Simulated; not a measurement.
# KCaF3 (001), CaF2 faces on V(100): work function and capacitance, part 2 of 5

Wanted: Δφ, ε and EOT of KCaF3 (001), CaF2 faces on V(100).

Plane-wave DFT, PBE-D3(BJ), built-in PAW.

So far, work function, upper face (eV): step 2 (the bare metal) 3.69.

## (3) Film on the metal, relaxed, 18 atoms, units 1

System of this step: 1 unit of KCaF3 (001), CaF2 faces on V(100). The cell holds 18 atoms: 10 V, 2 Ca, 5 F and 1 K. Cell: a = 4.380 Å, b = 4.380 Å, c = 30.504 Å, α = 90.0°, β = 90.0°, γ = 90.0°. Regions: metal, 10 atoms (10 V); film, 8 atoms (2 Ca, 5 F and 1 K). Vacuum lies along c.

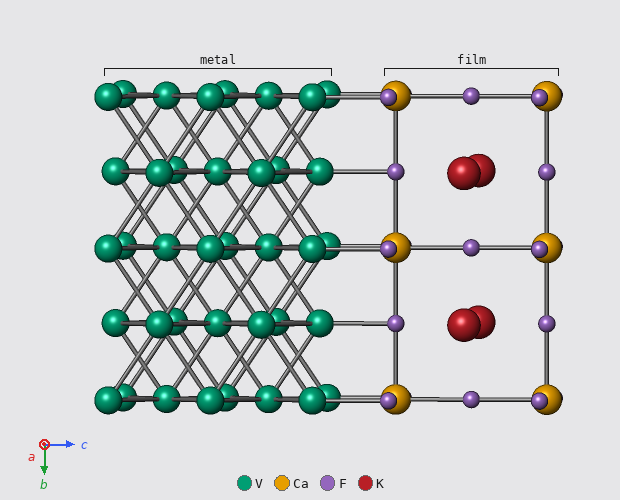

The cell of this step (vanadium teal, calcium orange, fluorine purple, potassium red). 1×2×1 cells are drawn. Some periodic images of atoms are drawn too.

The structure is relaxed first, because levels and dipoles at a surface follow the positions of the outer atoms.

input.yaml reads:

```yaml
crystal:
  lattice:
    - [4.38, 0.0, 0.0]
    - [0.0, 4.38, 0.0]
    - [0.0, 0.0, 30.5043661255]
  atoms:
    - { symbol: V, position: [0.0, 0.0, 0.2950397318] }
    - { symbol: V, position: [0.5, 0.5, 0.2950397318] }
    - { symbol: V, position: [0.0, 0.5, 0.3435521816] }
    - { symbol: V, position: [0.5, 0.0, 0.3435521816] }
    - { symbol: V, position: [0.0, 0.0, 0.3920646315] }
    - { symbol: V, position: [0.5, 0.5, 0.3920646315] }
    - { symbol: V, position: [0.0, 0.5, 0.4405770813] }
    - { symbol: V, position: [0.5, 0.0, 0.4405770813] }
    - { symbol: V, position: [0.0, 0.0, 0.4890895311] }
    - { symbol: V, position: [0.5, 0.5, 0.4890895311] }
    - { symbol: Ca, position: [0.5, 0.0, 0.5613742654] }
    - { symbol: F, position: [0.0, 0.0, 0.5613742654] }
    - { symbol: F, position: [0.5, 0.5, 0.5613742654] }
    - { symbol: K, position: [0.0, 0.5, 0.6331672668] }
    - { symbol: F, position: [0.5, 0.0, 0.6331672668] }
    - { symbol: Ca, position: [0.5, 0.0, 0.7049602682] }
    - { symbol: F, position: [0.0, 0.0, 0.7049602682] }
    - { symbol: F, position: [0.5, 0.5, 0.7049602682] }
kpoints:
  mp_grid: { grid: [8, 8, 1] }
hamiltonian:
  xc: pbe
  dispersion: d3bj
scf:
  occupations: { method: fermi_dirac, width: 0.1 }
  convergence: { dr2_threshold: 1.0e-09 }
efield:
  axis: 3
  dipole_correction: true
  ramp_position: 0.97
  ramp_width: 0.06
relax:
  f_tol: 0.01
  max_steps: 90
  constraints: [{ sites: [0, 1, 2, 3] }]
output:
  write_potential: true
  write_density: true
  volumetric_format: npy
```

Started as:

```sh
$ dft run input.yaml --threads 4 --pin off --max-ram 12288MiB --backend cpu --events-out ev --progress --plain --runs-dir out
```

Numbers of over 12 decimals in the logs are rounded to 6 here.

Log:

```text
[...]
Crystal: 18 atoms, lattice volume = 585.208 Å³
Basis set: ecut = 420 eV, 11541 PW (Γ), exchange–correlation on 60×60×432 points (8 copies of the dense FFT grid, shifted against one another)
Bands: 117, of which v1, the nominal top of the filled ones, is band 97 counted from 1 (96 counted from 0)
Symmetry: 8 space group operations
[...]
k-points: 15 of 64
[...]
SCF iter   1: F=—  HF=-38351.576341 eV  |F-HF|=—  |Δ(HF+E_count)|=         —  Δρ=1.41e-2  dr2=8.26e0  ethr=1.77e-3  p=0.159 e·Å  D=4.91e-2 V/Å  ΔV_dip=-1.50 eV  dr2_dipole=1.58e0  V_vac-E_F(+/−)=2.49/3.98 eV  ⟨swp⟩=8.3  Hψ=7401  notcnv=0
[...]
SCF iter  22: F=-38351.447613 eV  HF=-38351.447613 eV  |F-HF|=1.53e-10  |Δ(HF+E_count)|=  6.98e-10  Δρ=2.68e-7  dr2=4.74e-10  ethr=1.00e-12  p=0.262 e·Å  D=8.11e-2 V/Å  ΔV_dip=-2.47 eV  dr2_dipole=2.11e-13  V_vac-E_F(+/−)=1.27/3.74 eV  ⟨swp⟩=6.9  Hψ=10236  notcnv=0
SCF 1 converged in 22 iterations: F = -38351.447613 eV  dr2 = 4.74e-10
[...]
relax step   1: F+E_penalty+E_count = -38351.44761317 eV  Δ(F+E_penalty+E_count) = +0.000e0 eV  max|allowed force component| = 1.746e0 eV/Å  Δτ_max = 0.0000 Å  (22 SCF iters, accepted)
[...]
SCF iter  14: F=-38351.963594 eV  HF=-38351.963594 eV  |F-HF|=8.37e-10  |Δ(HF+E_count)|=  8.80e-10  Δρ=2.16e-7  dr2=1.91e-10  ethr=1.00e-12  p=0.254 e·Å  D=7.85e-2 V/Å  ΔV_dip=-2.39 eV  dr2_dipole=1.08e-11  V_vac-E_F(+/−)=1.35/3.74 eV  ⟨swp⟩=8.3  Hψ=9899  notcnv=0
SCF 2 converged in 14 iterations: F = -38351.963594 eV  dr2 = 1.91e-10
relax step   2: F+E_penalty+E_count = -38351.96359380 eV  Δ(F+E_penalty+E_count) = -5.160e-1 eV  max|allowed force component| = 5.796e-1 eV/Å  Δτ_max = 0.1945 Å  (14 SCF iters, accepted)
SCF iter   1: F=—  HF=-38352.462608 eV  |F-HF|=—  |Δ(HF+E_count)|=         —  Δρ=1.89e-2  dr2=7.19e0  ethr=3.10e-3  p=0.254 e·Å  D=7.85e-2 V/Å  ΔV_dip=-2.39 eV  dr2_dipole=2.46e-1  V_vac-E_F(+/−)=1.44/3.84 eV  ⟨swp⟩=5.1  Hψ=5003  notcnv=0
[...]
SCF iter  25: F=-38352.081279 eV  HF=-38352.081279 eV  |F-HF|=3.64e-11  |Δ(HF+E_count)|=   2.15e-9  Δρ=1.36e-7  dr2=2.80e-10  ethr=1.00e-12  p=0.245 e·Å  D=7.57e-2 V/Å  ΔV_dip=-2.31 eV  dr2_dipole=3.34e-11  V_vac-E_F(+/−)=1.43/3.74 eV  ⟨swp⟩=7.2  Hψ=10402  notcnv=0
WARN: efield: at this solve's end the planar-averaged density reaches 1.13e-5 e/Å³ inside the ramp window [0.9372, 0.0628] (bound 1e-5 e/Å³); the window's nearer edge stands 7.08 Å from this solve's nearest atom along the axis. Its work functions, free energy, forces, stress, dipole, levels and responses can be off, and this figure does not tell by how much. A short vacuum, a low `basis.ecutwfc` or `basis.ecutrho_ratio` and negative occupations (`scf.occupations.method`) can put density there. See the manual's quickstart, § The vacuum guard
SCF 3 converged in 25 iterations: F = -38352.081279 eV  dr2 = 2.80e-10
[...]
relax step   3: F+E_penalty+E_count = -38352.08127852 eV  Δ(F+E_penalty+E_count) = -1.177e-1 eV  max|allowed force component| = 2.041e-1 eV/Å  Δτ_max = 0.1951 Å  (25 SCF iters, accepted)
[...]
relax step   4: F+E_penalty+E_count = -38352.09306358 eV  Δ(F+E_penalty+E_count) = -1.179e-2 eV  max|allowed force component| = 7.209e-2 eV/Å  Δτ_max = 0.0671 Å  (13 SCF iters, accepted)
[...]
relax step   5: F+E_penalty+E_count = -38352.09487449 eV  Δ(F+E_penalty+E_count) = -1.811e-3 eV  max|allowed force component| = 2.777e-2 eV/Å  Δτ_max = 0.0330 Å  (13 SCF iters, accepted)
[...]
relax step   6: F+E_penalty+E_count = -38352.09538468 eV  Δ(F+E_penalty+E_count) = -5.102e-4 eV  max|allowed force component| = 3.017e-2 eV/Å  Δτ_max = 0.0123 Å  (12 SCF iters, accepted)
[...]
relax step   7: F+E_penalty+E_count = -38352.09611185 eV  Δ(F+E_penalty+E_count) = -7.272e-4 eV  max|allowed force component| = 3.178e-2 eV/Å  Δτ_max = 0.0240 Å  (13 SCF iters, accepted)
[...]
relax step   8: F+E_penalty+E_count = -38352.09641875 eV  Δ(F+E_penalty+E_count) = -3.069e-4 eV  max|allowed force component| = 2.376e-2 eV/Å  Δτ_max = 0.0297 Å  (13 SCF iters, accepted)
SCF iter   1: F=—  HF=-38352.094388 eV  |F-HF|=—  |Δ(HF+E_count)|=         —  Δρ=2.45e-4  dr2=2.15e-3  ethr=6.31e-6  p=0.223 e·Å  D=6.90e-2 V/Å  ΔV_dip=-2.10 eV  dr2_dipole=6.27e-4  V_vac-E_F(+/−)=1.64/3.74 eV  ⟨swp⟩=2.1  Hψ=2980  notcnv=0
[...]
SCF iter  10: F=-38352.096543 eV  HF=-38352.096543 eV  |F-HF|=2.98e-10  |Δ(HF+E_count)|=  4.37e-10  Δρ=2.20e-7  dr2=2.67e-10  ethr=1.00e-12  p=0.223 e·Å  D=6.90e-2 V/Å  ΔV_dip=-2.10 eV  dr2_dipole=5.82e-11  V_vac-E_F(+/−)=1.64/3.74 eV  ⟨swp⟩=8.5  Hψ=9894  notcnv=0
[...]
SCF 9 converged in 10 iterations: F = -38352.096543 eV  dr2 = 2.67e-10
relax step   9: F+E_penalty+E_count = -38352.09654315 eV  Δ(F+E_penalty+E_count) = -1.244e-4 eV  max|allowed force component| = 3.982e-3 eV/Å  Δτ_max = 0.0080 Å  (10 SCF iters, accepted)
NSCF: frozen V_eff on 15 k-points
[...]
SCF converged after 10 iterations
Free energy (F): -38352.096543 eV
[...]
Internal energy: -38351.622611 eV  (E = F + TS)
E sigma→0 (E₀):  -38351.859577 eV
Entropy (-TS):   -0.473932 eV (-26.330 meV/atom)
Fermi energy:    4.129167 eV
Dipole field:    D = 0.068970 V/Å  (p = 0.223054 e·Å, saw-weighted, corrected)
Work function:   Φ+ = 1.6370 eV   Φ− = 3.7414 eV
[...]
Vacuum region:   at the solve's end the planar-averaged density reaches 1.45e-5 e/Å³ inside the ramp window [0.9372, 0.0628] (bound 1e-5 e/Å³)
[...]
--- Forces (eV/Å), atoms counted from 1 ---
  atom   1  V     -0.00000000     0.00000000     1.47903011
  atom   2  V     -0.00000000     0.00000000     1.47903011
  atom   3  V      0.00000000     0.00000000    -1.47730923
  atom   4  V      0.00000000     0.00000000    -1.48405592
  atom   5  V      0.00000000     0.00000000     0.00002277
  atom   6  V     -0.00000000     0.00000000     0.00002277
  atom   7  V      0.00000000     0.00000000    -0.00032711
  atom   8  V      0.00000000     0.00000000    -0.00149315
  atom   9  V     -0.00000000     0.00000000     0.00398204
  atom  10  V     -0.00000000     0.00000000     0.00398204
  atom  11  Ca    -0.00000000     0.00000000    -0.00207887
  atom  12  F     -0.00000000     0.00000000    -0.00234186
  atom  13  F      0.00000000     0.00000000    -0.00234186
  atom  14  K      0.00000000     0.00000000    -0.00072337
  atom  15  F      0.00000000     0.00000000     0.00224921
  atom  16  Ca     0.00000000     0.00000000     0.00005928
  atom  17  F     -0.00000000     0.00000000     0.00115946
  atom  18  F      0.00000000     0.00000000     0.00115946
  max |Σ_I F_I| component: 2.59e-5 eV/Å
--- Band table (eV; the first three rows and the last of 15) ---
  k-point 0: bands = [... 93 lower, 4.0178, 4.0897, 4.1999, 4.4151, 4.4151, 4.4824, 4.4824, 4.5717, ... 16 higher]
  k-point 1: bands = [... 93 lower, 3.8706, 4.0025, 4.2156, 4.2742, 4.3084, 4.4303, 4.4489, 4.7148, ... 16 higher]
  k-point 2: bands = [... 93 lower, 3.5898, 3.7242, 4.0174, 4.0573, 4.4176, 4.4348, 4.5749, 4.6013, ... 16 higher]
  k-point 14: bands = [... 93 lower, 3.7815, 3.7815, 3.8152, 4.0364, 4.0364, 4.5442, 4.6561, 4.6561, ... 16 higher]
--- Relaxed structure (9 steps of the walk, 9 accepted, 0 SCFs on fresh bases) ---
  F+E_penalty+E_count = -38352.09654315 eV   max|allowed force component| = 3.982e-3 eV/Å
  atoms:
    - { symbol: V, position: [0.0, 0.0, 0.2950397318] }
    - { symbol: V, position: [0.5, 0.5, 0.2950397318] }
    - { symbol: V, position: [0.0, 0.5, 0.3435521816] }
    - { symbol: V, position: [0.5, 0.0, 0.3435521816] }
    - { symbol: V, position: [0, 0.0, 0.388663] }
    - { symbol: V, position: [0.5, 0.5, 0.388663] }
    - { symbol: V, position: [0, 0.5, 0.437672] }
    - { symbol: V, position: [0.5, 0.0, 0.439557] }
    - { symbol: V, position: [0, 0.0, 0.477394] }
    - { symbol: V, position: [0.5, 0.5, 0.477394] }
    - { symbol: Ca, position: [0.5, 0.0, 0.553043] }
    - { symbol: F, position: [0, 0.0, 0.549649] }
    - { symbol: F, position: [0.5, 0.5, 0.549649] }
    - { symbol: K, position: [0, 0.5, 0.629117] }
    - { symbol: F, position: [0.5, 0.0, 0.625824] }
    - { symbol: Ca, position: [0.5, 0.0, 0.697798] }
    - { symbol: F, position: [0, 0.0, 0.694065] }
    - { symbol: F, position: [0.5, 0.5, 0.694065] }
```

Wall time 7.5 min (4 threads of Arm Neoverse V1, shared host); peak memory 2 GiB; 30 min of CPU time.

Step by step:

| step | energy less that of the first step (eV) | largest force component (eV/Å) |
| --- | --- | --- |
| 1 | 0.0000 | 1.7457 |
| 2 | -0.5160 | 0.5796 |
| 3 | -0.6337 | 0.2041 |
| 4 | -0.6455 | 0.0721 |
| 5 | -0.6473 | 0.0278 |
| 6 | -0.6478 | 0.0302 |
| 7 | -0.6485 | 0.0318 |
| 8 | -0.6488 | 0.0238 |
| 9 | -0.6489 | 0.0040 |

The run keeps the 8 symmetry operations that it works with, so distortions that break them were not tested.

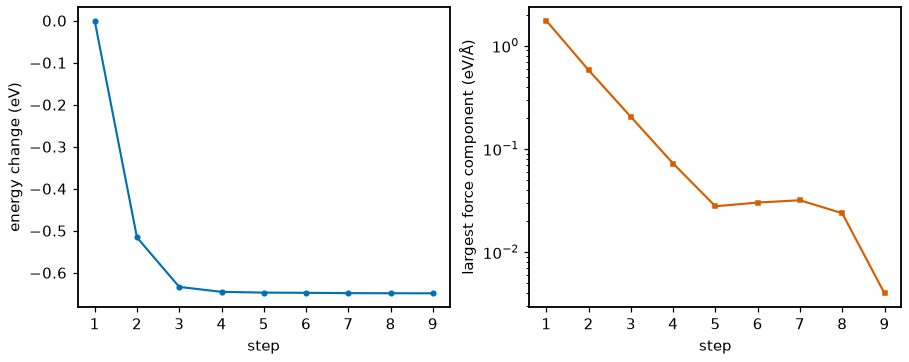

Energy and largest force along the relaxation.

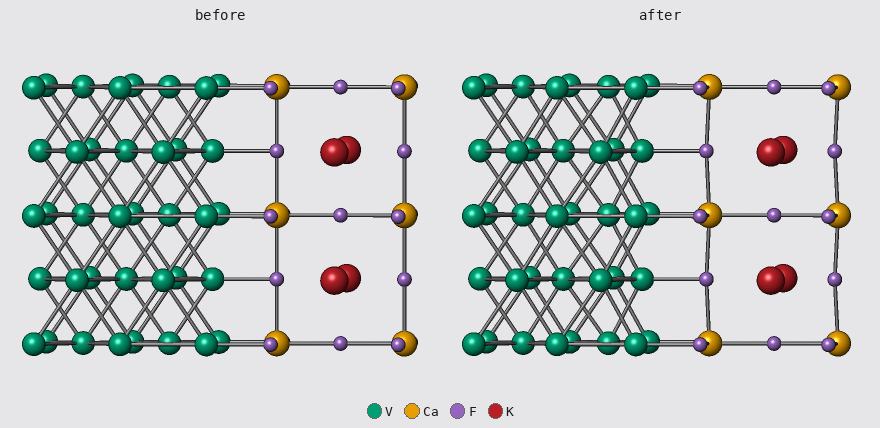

The structure before and after the relaxation, drawn at the same scale.

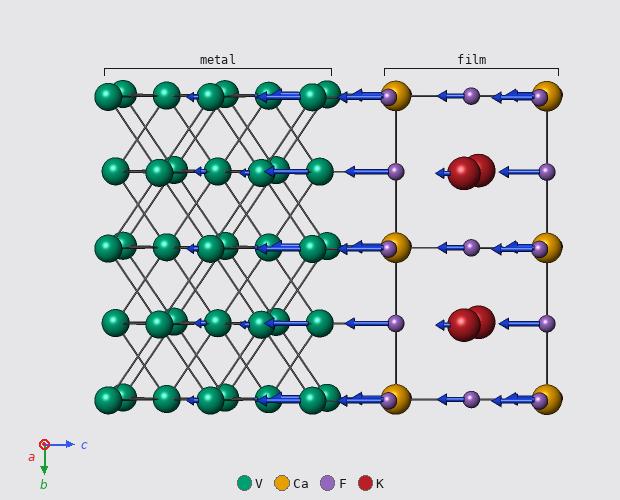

Displacements in the relaxation, exaggerated; the longest in the cell stands for 0.36 Å. 1×2×1 cells are drawn. Some periodic images of atoms are drawn too.

The atoms that moved most (Å):

```
atom     dx     dy      dz  length
 F13  0.000  0.000  -0.358   0.358
 F12  0.000  0.000  -0.358   0.358
  V9  0.000  0.000  -0.357   0.357
 V10  0.000  0.000  -0.357   0.357
 F18  0.000  0.000  -0.332   0.332
 F17  0.000  0.000  -0.332   0.332
Ca11  0.000  0.000  -0.254   0.254
 F15  0.000  0.000  -0.224   0.224
```

Numbers from this step:

```yaml
energy_at_zero_smearing: -38351.8596 eV
work_function_upper_face: 1.637 eV
work_function_lower_face: 3.741 eV
dipole_along_the_normal: 0.2231 e·Å
step_between_the_vacuum_levels: -2.104 eV
```

Running mean over 1.48 and then 4.38 Å of the planar mean; the ramp of the sawtooth is left out. Table of electron's electrostatic potential energy less the Fermi level by z:

```
z (Å)  electron's electrostatic potential energy less the Fermi level (eV)
    4                                                                 3.73
    5                                                                 3.64
    6                                                                 2.95
    7                                                                0.852
    8                                                                -1.72
    9                                                                -4.36
   10                                                                -6.69
   11                                                                -7.66
   12                                                                -8.06
   13                                                                -7.96
   14                                                                -6.84
   15                                                                -6.64
   16                                                                -5.56
   17                                                                -4.49
   18                                                                -4.52
   19                                                                -4.57
   20                                                                -4.54
   21                                                                -3.82
   22                                                                -2.43
   23                                                                -1.16
   24                                                                0.722
   25                                                                 1.42
   26                                                                 1.55
   27                                                                 1.61
```

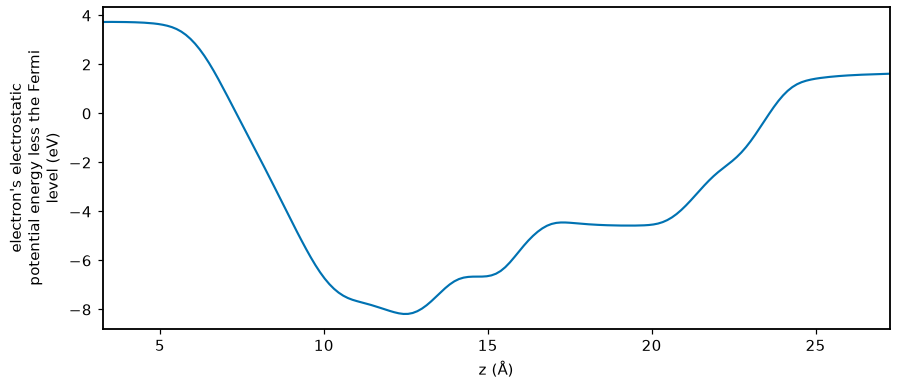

Electron's electrostatic potential energy less the Fermi level, plotted against z.

The relaxation took 9 steps and lowered the energy by 0.65 eV; the largest force on the free atoms ends at 0.0040 eV/Å.

The work function is now 1.64 eV, -2.05 eV from the bare metal.

## (4) Atoms held, 18 atoms, units 1, field 0.1 V/Å

A sawtooth potential applies the field, turning back in the middle of the vacuum. With the dipole correction the typed value is the field outside the slab. The induced dipole is small, so the SCF threshold is tight.

input.yaml reads:

```yaml
crystal:
  lattice:
    - [4.38, 0.0, 0.0]
    - [0.0, 4.38, 0.0]
    - [0.0, 0.0, 30.5043661255]
  atoms:
    - { symbol: V, position: [0.0, 0.0, 0.2950397318] }
    - { symbol: V, position: [0.5, 0.5, 0.2950397318] }
    - { symbol: V, position: [0.0, 0.5, 0.3435521816] }
    - { symbol: V, position: [0.5, 0.0, 0.3435521816] }
    - { symbol: V, position: [0.0, 0.0, 0.3886627893] }
    - { symbol: V, position: [0.5, 0.5, 0.3886627893] }
    - { symbol: V, position: [0.0, 0.5, 0.437671593] }
    - { symbol: V, position: [0.5, 0.0, 0.4395574937] }
    - { symbol: V, position: [0.0, 0.0, 0.477394022] }
    - { symbol: V, position: [0.5, 0.5, 0.477394022] }
    - { symbol: Ca, position: [0.5, 0.0, 0.5530432738] }
    - { symbol: F, position: [0.0, 0.0, 0.5496487794] }
    - { symbol: F, position: [0.5, 0.5, 0.5496487794] }
    - { symbol: K, position: [0.0, 0.5, 0.6291167946] }
    - { symbol: F, position: [0.5, 0.0, 0.6258244976] }
    - { symbol: Ca, position: [0.5, 0.0, 0.6977976038] }
    - { symbol: F, position: [0.0, 0.0, 0.6940647358] }
    - { symbol: F, position: [0.5, 0.5, 0.6940647358] }
kpoints:
  mp_grid: { grid: [8, 8, 1] }
hamiltonian:
  xc: pbe
  dispersion: d3bj
scf:
  occupations: { method: fermi_dirac, width: 0.1 }
  convergence: { dr2_threshold: 1.0e-10 }
efield:
  axis: 3
  dipole_correction: true
  ramp_position: 0.97
  ramp_width: 0.06
  amplitude: 0.1
output:
  write_potential: true
  write_density: true
  volumetric_format: npy
```

Log:

```text
[...]
Crystal: 18 atoms, lattice volume = 585.208 Å³
Basis set: ecut = 420 eV, 11541 PW (Γ)
Bands: 117, of which v1, the nominal top of the filled ones, is band 97 counted from 1 (96 counted from 0)
Symmetry: 8 space group operations
[...]
k-points: 15 of 64
[...]
SCF iter   1: F=—  HF=-38369.938331 eV  |F-HF|=—  |Δ(HF+E_count)|=         —  Δρ=9.07e-2  dr2=2.42e2  ethr=3.10e-3  p=0.163 e·Å  D=5.04e-2 V/Å  ΔV_dip=-1.54 eV  dr2_dipole=1.41e1  V_vac-E_F(+/−)=9.60/8.34 eV  ⟨swp⟩=8.7  Hψ=7703  notcnv=0
[...]
SCF iter  36: F=-38352.128286 eV  HF=-38352.128286 eV  |F-HF|=8.73e-11  |Δ(HF+E_count)|=  1.31e-10  Δρ=2.77e-8  dr2=2.20e-11  ethr=1.00e-12  p=0.423 e·Å  D=1.31e-1 V/Å  ΔV_dip=-3.99 eV  dr2_dipole=2.48e-11  V_vac-E_F(+/−)=1.96/3.16 eV  ⟨swp⟩=16.5  Hψ=8507  notcnv=0
SCF 1 converged in 36 iterations: F = -38352.128286 eV  dr2 = 2.20e-11
[...]
SCF converged after 36 iterations
Free energy (F): -38352.128286 eV
[...]
Internal energy: -38351.656131 eV  (E = F + TS)
E sigma→0 (E₀):  -38351.892208 eV
Entropy (-TS):   -0.472156 eV (-26.231 meV/atom)
Fermi energy:    4.177025 eV
Dipole field:    D = 0.130762 V/Å  (p = 0.422891 e·Å, saw-weighted, corrected)
Work function:   not extracted (applied field tilts the vacuum); planar V_es + V_field profile in the machine report
[...]
--- Band table (eV; the first three rows and the last of 15) ---
  k-point 0: bands = [... 93 lower, 4.0656, 4.1653, 4.2260, 4.4633, 4.4633, 4.5303, 4.5303, 4.6195, ... 16 higher]
  k-point 1: bands = [... 93 lower, 3.9180, 4.0454, 4.2908, 4.3105, 4.3560, 4.4789, 4.4969, 4.7624, ... 16 higher]
  k-point 2: bands = [... 93 lower, 3.6374, 3.7710, 4.0650, 4.1004, 4.4663, 4.4786, 4.6482, 4.6507, ... 16 higher]
  k-point 14: bands = [... 93 lower, 3.8293, 3.8293, 3.8621, 4.0837, 4.0837, 4.5912, 4.7040, 4.7040, ... 16 higher]
```

Elapsed: 3 min, on 4 threads; peak memory 2.2 GiB; 12 min of CPU time.

Numbers from this step:

- energy at zero smearing: -38351.8922 eV
- dipole along the normal: 0.4229 e·Å

The dipole is 0.423 e·Å.

## (5) Atoms held, 18 atoms, units 1, field -0.1 V/Å

input.yaml, as its differences from that of step 4:

```diff
@@ -37,3 +37,3 @@
   ramp_width: 0.06
-  amplitude: 0.1
+  amplitude: -0.1
 output:
```

Log:

```text
[...]
Crystal: 18 atoms, lattice volume = 585.208 Å³
Basis set: ecut = 420 eV, 11541 PW (Γ)
Bands: 117, of which v1, the nominal top of the filled ones, is band 97 counted from 1 (96 counted from 0)
Symmetry: 8 space group operations
[...]
k-points: 15 of 64
[...]
SCF iter   1: F=—  HF=-38369.988424 eV  |F-HF|=—  |Δ(HF+E_count)|=         —  Δρ=9.08e-2  dr2=2.42e2  ethr=3.10e-3  p=-0.163 e·Å  D=-5.04e-2 V/Å  ΔV_dip=1.54 eV  dr2_dipole=1.34e1  V_vac-E_F(+/−)=8.31/9.59 eV  ⟨swp⟩=8.8  Hψ=7723  notcnv=0
[...]
SCF iter  46: F=-38352.083887 eV  HF=-38352.083887 eV  |F-HF|=1.02e-10  |Δ(HF+E_count)|=  3.78e-10  Δρ=3.02e-8  dr2=2.55e-11  ethr=1.00e-12  p=0.018 e·Å  D=5.55e-3 V/Å  ΔV_dip=-0.17 eV  dr2_dipole=1.17e-11  V_vac-E_F(+/−)=1.30/4.28 eV  ⟨swp⟩=18.6  Hψ=9210  notcnv=0
[...]
SCF 1 converged in 46 iterations: F = -38352.083887 eV  dr2 = 2.55e-11
[...]
SCF converged after 46 iterations
Free energy (F): -38352.083887 eV
[...]
Internal energy: -38351.608523 eV  (E = F + TS)
E sigma→0 (E₀):  -38351.846205 eV
Entropy (-TS):   -0.475364 eV (-26.409 meV/atom)
Fermi energy:    4.071437 eV
Dipole field:    D = 0.005552 V/Å  (p = 0.017954 e·Å, saw-weighted, corrected)
Work function:   not extracted (applied field tilts the vacuum); planar V_es + V_field profile in the machine report
[...]
--- Band table (eV; the first three rows and the last of 15) ---
  k-point 0: bands = [... 93 lower, 3.9603, 4.0078, 4.1642, 4.3571, 4.3571, 4.4246, 4.4246, 4.5141, ... 16 higher]
  k-point 1: bands = [... 93 lower, 3.8132, 3.9493, 4.1331, 4.2298, 4.2509, 4.3719, 4.3911, 4.6574, ... 16 higher]
  k-point 2: bands = [... 93 lower, 3.5324, 3.6675, 3.9599, 4.0043, 4.3590, 4.3811, 4.4927, 4.5444, ... 16 higher]
  k-point 14: bands = [... 93 lower, 3.7238, 3.7238, 3.7586, 3.9791, 3.9791, 4.4874, 4.5984, 4.5984, ... 16 higher]
```

Wall time 3.5 min (4 threads); peak memory 2.2 GiB.

This step gave:

* energy at zero smearing: -38351.8462 eV
* dipole along the normal: 0.01795 e·Å

The dipole is 0.0180 e·Å.

[end of part 2 of 5]

[Logs are printed without paths, hosts, clocks, repeated set-up lines and the standing remarks that a program may print on its own settings, such as how far it seeks lower states.]

[Hosts, paths, dates, database ids (printed as entryN), source tags and the programs' standing remarks are cut or masked in the printed files.]

[Maps of the electrostatic potential energy from the program leave out the sawtooth potential of an applied field or a dipole correction, so their vacuum need not be flat; planar profiles and work functions include it.]
